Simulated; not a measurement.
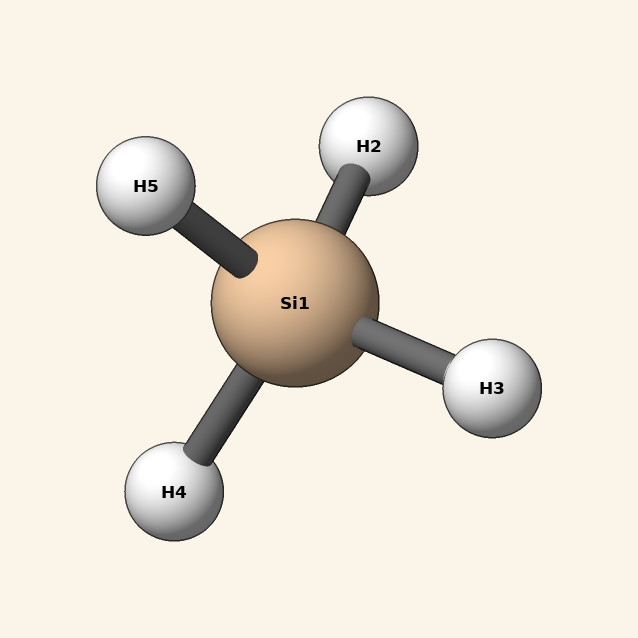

The questions are on Mulliken charges. The geometry was computed by an optimisation with PBE0-D4/def2-TZVP. Level of theory: RKS PBE0-D4/def2-TZVP.

List the Mulliken charges.

```json
{"atom": "Si1", "value (e)": "0.07"}
{"atom": "H2", "value (e)": "−0.02"}
{"atom": "H3", "value (e)": "−0.02"}
{"atom": "H4", "value (e)": "−0.02"}
{"atom": "H5", "value (e)": "−0.02"}
```

Mulliken values depend strongly on the basis set and can even reverse the polarity of a bond.

The PBE0-D4/def2-TZVP relaxation behind this (5 atoms in its input) took 1.2 s on 4 threads of Arm Neoverse V1. The host was shared with other jobs. The program was a development build.
